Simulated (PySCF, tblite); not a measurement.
# C5H8BrFO: geometry, infrared bands and NMR shifts

What infrared bands and NMR shifts should C5H8BrFO (`COC/C(=C\Br)CF`) show?

Computed with tblite 0.8.0 and PySCF 2.14.0, with density-fitted response routines of our own, on a single molecule in the gas phase. Atoms count from 0, in the outputs and in this text.

**1. The molecule as given**

16 atoms, charge 0, multiplicity 1; geometry from: force field or distance geometry start.

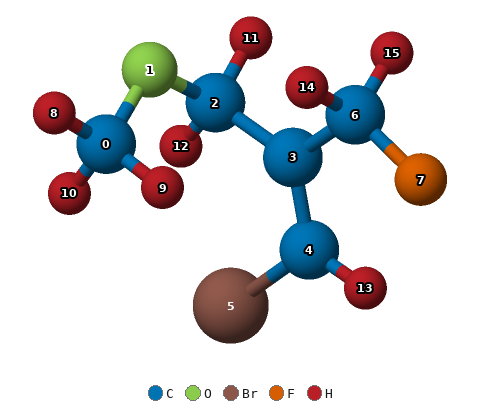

As it starts; carbon blue, oxygen green, bromine brown, fluorine orange, hydrogen red, atoms numbered.

**2. Geometry optimisation with GFN2-xTB**

The job: settings as JSON, then the geometry in Å.

```
{"job": {"kind": "relax", "xc": "GFN2-xTB", "basis": "xTB"}, "charge": 0, "multiplicity": 1}
C      1.871700    -0.356800     0.613800
O      1.350500    -0.924100    -0.548400
C      0.437800    -0.099200    -1.158000
C     -0.714000     0.190200    -0.253800
C     -1.008200     1.441500     0.136300
Br     0.095300     2.829500    -0.569300
C     -1.590000    -0.885300     0.305300
F     -2.577700    -0.385100     1.140100
H      2.596000    -1.070500     1.058400
H      1.029600    -0.133600     1.346900
H      2.372000     0.617900     0.371100
H      0.011600    -0.681000    -2.014600
H      0.914100     0.836100    -1.495300
H     -1.841300     1.625200     0.796400
H     -0.920900    -1.591500     0.836800
H     -2.034200    -1.404400    -0.577100
```

Command:

```
$ OMP_NUM_THREADS=1 python probes_run.py task.json out
```

One launch serves the whole session: the jobs run in the order shown.

Output:

```text
step      E/eV     max force
  0    -751.41015    2.438
  1    -751.57738    1.956
  2    -751.68428    0.956
  3    -751.75897    0.769
  4    -751.81687    0.527
  5    -751.84069    0.345
  6    -751.86011    0.287
  7    -751.87028    0.205
  8    -751.87614    0.169
  9    -751.87994    0.133
 10    -751.88373    0.161
 11    -751.88810    0.160
 12    -751.89294    0.169
 13    -751.89727    0.154
 14    -751.90072    0.147
 15    -751.90356    0.163
 16    -751.90566    0.123
 17    -751.90697    0.080
 18    -751.90791    0.068
 19    -751.90884    0.085
 20    -751.90973    0.084
 21    -751.91044    0.070
 22    -751.91107    0.061
 23    -751.91184    0.068
 24    -751.91292    0.094
 25    -751.91425    0.116
 26    -751.91556    0.100
 27    -751.91665    0.076
 28    -751.91754    0.073
 29    -751.91835    0.070
 30    -751.91913    0.084
 31    -751.91983    0.071
 32    -751.92040    0.053
 33    -751.92085    0.054
 34    -751.92123    0.055
 35    -751.92161    0.062
 36    -751.92197    0.052
 37    -751.92234    0.042
 38    -751.92269    0.042
 39    -751.92303    0.051
 40    -751.92332    0.053
 41    -751.92354    0.036
 42    -751.92369    0.026
 43    -751.92380    0.028
 44    -751.92389    0.026
 45    -751.92395    0.018
 46    -751.92400    0.017
 47    -751.92403    0.015
 48    -751.92407    0.015
 49    -751.92411    0.018
 50    -751.92415    0.022
 51    -751.92421    0.022
 52    -751.92429    0.023
 53    -751.92438    0.024
 54    -751.92446    0.020
 55    -751.92453    0.017
 56    -751.92459    0.020
 57    -751.92466    0.017
 58    -751.92472    0.023
 59    -751.92478    0.023
 60    -751.92484    0.021
 61    -751.92491    0.031
 62    -751.92500    0.037
 63    -751.92511    0.041
 64    -751.92522    0.039
 65    -751.92533    0.031
 66    -751.92541    0.019
 67    -751.92546    0.016
 68    -751.92548    0.012
 69    -751.92550    0.012
 70    -751.92552    0.009
```

Step by step: (not every step is listed)

```
step  energy from step 0 (eV)  largest force (eV/Å)
   0                   0.0000                2.4382
   1                  -0.1672                1.9556
   2                  -0.2741                0.9555
   3                  -0.3488                0.7693
   4                  -0.4067                0.5266
   5                  -0.4305                0.3451
   6                  -0.4500                0.2866
   7                  -0.4601                0.2047
   8                  -0.4660                0.1685
  13                  -0.4871                0.1540
  18                  -0.4978                0.0677
  23                  -0.5017                0.0684
  28                  -0.5074                0.0732
  33                  -0.5107                0.0537
  38                  -0.5125                0.0416
  43                  -0.5136                0.0279
  48                  -0.5139                0.0148
  53                  -0.5142                0.0237
  58                  -0.5146                0.0227
  63                  -0.5150                0.0411
  65                  -0.5152                0.0308
  66                  -0.5153                0.0193
  67                  -0.5153                0.0160
  68                  -0.5153                0.0124
  69                  -0.5154                0.0122
  70                  -0.5154                0.0095
```

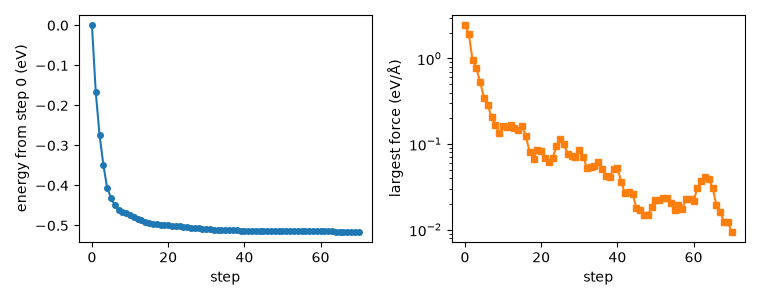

Energy and force, step by step.

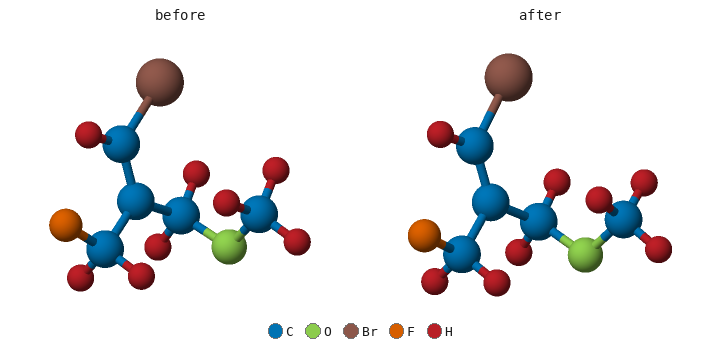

Before and after, at one scale.

Close pairs (by a distance rule), those that changed most:

```
  bond  before (Å)  after (Å)  change (Å)
 C0–H9       1.139      1.096      -0.043
 O1–C2       1.373      1.409      +0.036
C0–H10       1.122      1.096      -0.026
C2–H11       1.120      1.095      -0.025
 C0–H8       1.110      1.088      -0.022
C4–Br5       1.908      1.888      -0.021
C6–H15       1.116      1.097      -0.019
 C3–C4       1.343      1.325      -0.019
```

The end geometry stands in the next job.

**3. Vibrational analysis with GFN2-xTB**

The job: settings as JSON, then the geometry in Å.

```
{"job": {"kind": "ir", "xc": "GFN2-xTB", "basis": "xTB"}, "charge": 0, "multiplicity": 1}
C      1.999429    -0.380787     0.629188
O      1.264231    -1.013003    -0.394165
C      0.400048    -0.140565    -1.084457
C     -0.790140     0.272651    -0.251920
C     -1.104341     1.515212     0.083008
Br    -0.127139     3.041054    -0.446624
C     -1.613514    -0.889411     0.227111
F     -2.582138    -0.512964     1.118326
H      2.657150    -1.139730     1.046818
H      1.344738     0.007581     1.417654
H      2.600290     0.445022     0.231228
H      0.054250    -0.706611    -1.955666
H      0.946504     0.747019    -1.430851
H     -1.963570     1.758417     0.687652
H     -0.970860    -1.622939     0.727893
H     -2.122539    -1.372001    -0.616607
```

Output:

```text
mode    cm-1     km/mol
  1      31.4      1.24
  2      59.8      9.07
  3     112.5      7.06
  4     152.6      3.26
  5     169.2      0.85
  6     192.4      1.50
  7     202.1      3.12
  8     263.9      4.36
  9     377.7      5.80
 10     414.8      4.17
 11     481.8      6.16
 12     572.7      7.99
 13     703.5      7.01
 14     792.4     15.38
 15     879.1      1.27
 16     932.9     17.77
 17     960.4      8.77
 18     999.5      6.66
 19    1055.3     61.02
 20    1097.3     66.28
 21    1128.2     18.48
 22    1136.2     13.74
 23    1166.0     10.06
 24    1194.0      4.28
 25    1248.3     31.81
 26    1262.6      4.02
 27    1313.8     24.56
 28    1323.6      4.04
 29    1405.9      0.33
 30    1421.8      4.57
 31    1443.7      3.02
 32    1469.1     11.08
 33    1489.0      8.45
 34    1686.6     19.13
 35    2897.6     47.42
 36    2914.2     34.42
 37    2915.2     18.66
 38    2933.0     28.97
 39    2937.0      9.28
 40    2948.1     25.31
 41    3036.3     17.93
 42    3090.0      6.13
```

Which atoms move in the most intense modes:

```
cm⁻¹  km/mol                        atoms
1055    61.0             C6 46 %, F7 32 %
1097    66.3    O1 40 %, C0 22 %, C2 19 %
1248    31.8           H13 32 %, H11 22 %
1314    24.6  H14 24 %, H15 20 %, C6 20 %
2898    47.4                     H12 93 %
2914    34.4            H9 45 %, H10 37 %
2933    29.0            H10 50 %, H9 43 %
2948    25.3                     H11 89 %
```

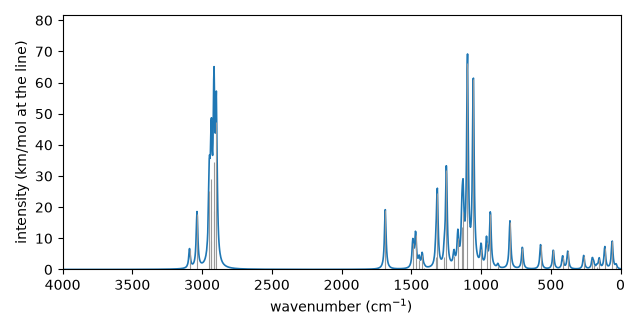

The infrared spectrum from these modes, unscaled. Lines are broadened to a width of 14 cm⁻¹ (Lorentzian).

**4. Nuclear shieldings: PBE0/pcSseg-1**

The job, as its differences from that of step 3:

```diff
@@ -1,2 +1,2 @@
-{"job": {"kind": "ir", "xc": "GFN2-xTB", "basis": "xTB"}, "charge": 0, "multiplicity": 1}
+{"job": {"kind": "nmr", "xc": "PBE0", "basis": "pcSseg-1"}, "charge": 0, "multiplicity": 1}
 C      1.999429    -0.380787     0.629188
```

Level: GIAO PBE0/pcSseg-1 NMR shielding, non-relativistic, gas phase.

Output:

```text
coarse grid: 63488 points
cycle   1  E = -2943.4176049749  dE = -2.141e-01  |g| = 9.423e-01  |ddm| = 3.649e+00
cycle   2  E = -2943.3464565459  dE =  7.115e-02  |g| = 1.004e+00  |ddm| = 1.368e+00
cycle   3  E = -2943.4916922308  dE = -1.452e-01  |g| = 2.400e-01  |ddm| = 1.029e+00
cycle   4  E = -2943.5006608820  dE = -8.969e-03  |g| = 5.321e-02  |ddm| = 1.919e-01
cycle   5  E = -2943.5010039459  dE = -3.431e-04  |g| = 1.673e-02  |ddm| = 5.330e-02
cycle   6  E = -2943.5010576053  dE = -5.366e-05  |g| = 3.674e-03  |ddm| = 1.746e-02
cycle   7  E = -2943.5010594507  dE = -1.845e-06  |g| = 1.661e-03  |ddm| = 4.274e-03
final grid: 134904 points
cycle   8  E = -2943.5010423669  dE =  1.582e-06  |g| = 3.083e-03  |ddm| = 4.714e-03
cycle   9  E = -2943.5010365888  dE =  5.778e-06  |g| = 5.722e-03  |ddm| = 7.309e-03
cycle  10  E = -2943.5010447369  dE = -8.148e-06  |g| = 2.118e-04  |ddm| = 4.701e-03
cycle  11  E = -2943.5010447460  dE = -9.058e-09  |g| = 1.982e-05  |ddm| = 2.028e-04
cycle  12  E = -2943.5010447460  dE = -7.958e-11  |g| = 8.521e-06  |ddm| = 2.760e-05
converged SCF energy = -2943.5010447460

GIAO shielding tensors (ppm)
atom      isotropic    diamagn.    paramagn.     s11        s22        s33       span
  0 C      128.526     245.866    -117.341     93.204    109.806    182.566     89.362
  1 O      313.947     394.596     -80.650    287.318    308.686    345.835     58.517
  2 C      115.615     242.674    -127.059     88.649     97.831    160.365     71.716
  3 C       39.041     264.590    -225.549    -69.285     44.081    142.326    211.611
  4 C       59.898     248.132    -188.234    -31.518     83.453    127.758    159.276
  5 Br    2192.430    3123.103    -930.673   1581.630   2212.316   2783.345   1201.715
  6 C       99.444     240.441    -140.997     70.076     78.819    149.438     79.362
  7 F      438.387     470.456     -32.069    402.577    442.766    469.817     67.240
  8 H       28.045      28.446      -0.401     23.834     25.659     34.641     10.807
  9 H       28.188      30.773      -2.585     24.686     27.489     32.388      7.702
 10 H       28.562      29.185      -0.623     25.061     26.859     33.766      8.704
 11 H       27.548      29.152      -1.604     23.657     26.876     32.111      8.454
 12 H       26.920      30.246      -3.325     21.174     27.186     32.402     11.228
 13 H       25.094      30.240      -5.145     18.965     25.399     30.919     11.955
 14 H       26.216      28.656      -2.440     21.037     27.581     30.031      8.995
 15 H       26.430      27.504      -1.075     22.093     27.434     29.762      7.669
```

Run time: 64 s. Hardware: 1 thread of Arm Neoverse V2, shared host; peak memory 1 GiB.

Shifts follow as δ = σ(reference) − σ, with reference shieldings (ppm) from runs at the same level and on the same kind of geometry: 1H TMS 31.72, 13C TMS 186.9, 19F CFCl3 170.9, 17O H2O 336.1, 79Br HBr 2622. The references are single molecules in the gas phase, so shifts against H2O, NH3, PH3, H3PO4 or CFCl3 are not on the usual liquid scales and can be off by tens of ppm. Atoms listed in one row are averaged.

```
      atoms                                 environment  σ (ppm)  δ (ppm)  δ scaled to CDCl3
         C3             fully substituted alkene carbon     39.0    147.9              142.4
         C4                                   alkene CH     59.9    127.0              107.2
         C6                 allylic sp3 CH2 bonded to F     99.4     87.5               83.5
         C2                 allylic sp3 CH2 bonded to O    115.6     71.3               67.7
         C0                   methyl carbon bonded to O    128.5     58.4               55.1
        H13                    hydrogen on an alkene CH    25.09     6.62               6.35
   H14, H15  hydrogen on an allylic sp3 CH2 bonded to F    26.32     5.39               5.19
   H11, H12  hydrogen on an allylic sp3 CH2 bonded to O    27.23     4.48               4.33
H8, H9, H10     hydrogen on a methyl carbon bonded to O    28.26     3.45               3.36
         O1                                ether oxygen    313.9     22.1                  –
        Br5                         bromine bonded to C     2192      430                  –
         F7                   fluorine on an sp3 carbon    438.4   -267.4                  –
```

The scaled column applies a straight-line fit of computed shieldings to shifts measured in CDCl3, with any fitted terms for Cl, Br or S neighbours, and one for carbons that bear F (root-mean-square error 0.16 ppm for H, 1.9 ppm for C).

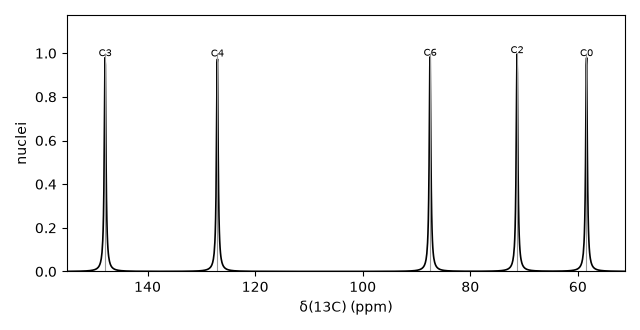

13C lines at the computed shifts, without couplings. Lines are broadened to a width of 0.36 ppm (Lorentzian).

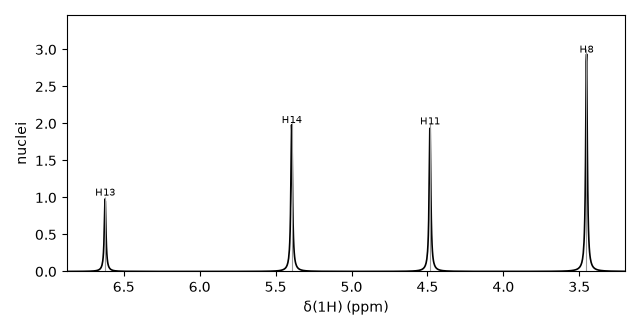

1H lines at the computed shifts, without couplings. Lines are broadened to a width of 0.01 ppm (Lorentzian).

Charges from the same density, by scheme (e):

```
atoms  Mulliken    IAO  Hirshfeld  ESP fit
   C0     -0.03  -0.21      -0.04    -0.12
   O1     -0.52  -0.39      -0.14    -0.29
   C2      0.18  -0.06       0.00    -0.21
   C3     -0.46  -0.04      -0.02     0.23
   C4     -0.01  -0.23      -0.06    -0.50
  Br5     -0.11   0.01       0.00    -0.01
   C6      0.32   0.04       0.03     0.16
   F7     -0.33  -0.32      -0.11    -0.26
```

ESP fit charges:

C0 -0.12; O1 -0.29; C2 -0.21; C3 0.23; C4 -0.50; Br5 -0.01; C6 0.16; F7 -0.26; H8 0.11; H9 0.10; H10 0.09; H11 0.14; H12 0.15; H13 0.29; H14 0.08; H15 0.05

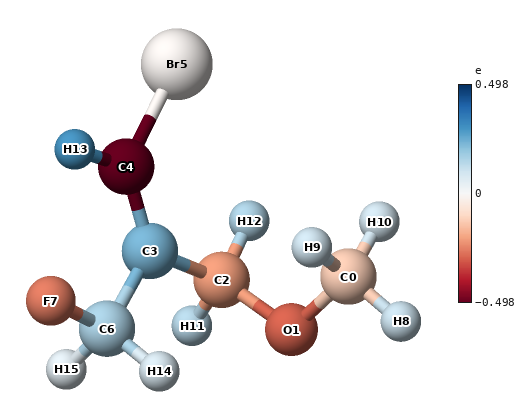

ESP fit charges, as colours on the atoms.

Mayer bond orders: C0–O1 0.92, O1–C2 0.95, C2–C3 1.03, C3–C4 1.79, C4–Br5 1.06, C3–C6 1.00, C6–F7 0.91.

**5. What came out**

```
                                                              quantity                               value
                             strongest single infrared mode (GFN2-xTB)                1097 cm⁻¹, 66 km/mol
                                          zero-point energy (GFN2-xTB)                       75.5 kcal/mol
                                13C shifts against TMS (PBE0/pcSseg-1)  147.9, 127.0, 87.5, 71.3, 58.4 ppm
1H shifts against TMS (PBE0/pcSseg-1, means over atoms taken as alike)          6.62, 5.39, 4.48, 3.45 ppm
                                17O shifts against H2O (PBE0/pcSseg-1)                            22.1 ppm
                               79Br shifts against HBr (PBE0/pcSseg-1)                             430 ppm
                              19F shifts against CFCl3 (PBE0/pcSseg-1)                          -267.4 ppm
```

In words: The optimisation took 70 steps and gained 0.515 eV; among the close pairs (by a distance rule), C0–H9 changed most, from 1.139 to 1.096 Å. All 42 modes are real, so the xTB geometry is a minimum. The strongest single mode, at 1097 cm⁻¹, has its largest shares on O1, C0 and C2 (the list is cut at 3 atoms). Unscaled tight-binding wavenumbers are off by several per cent, some by more. Its intensities can rank the bands wrongly. C4 stands next to heavy halogen, whose spin-orbit shielding this run leaves out, so the computed shift lies too far downfield, most of all for carbon beside Br or I. H13 (hydrogen on an alkene CH) lies farthest downfield among hydrogen, at 6.62 ppm; olefinic region. At PBE0/pcSseg-1: Shielding is most anisotropic at Br5 (span 1202 ppm, paramagnetic term -931 ppm). Spin-orbit coupling is left out, which matters for shieldings and couplings at and beside the heavy atoms.
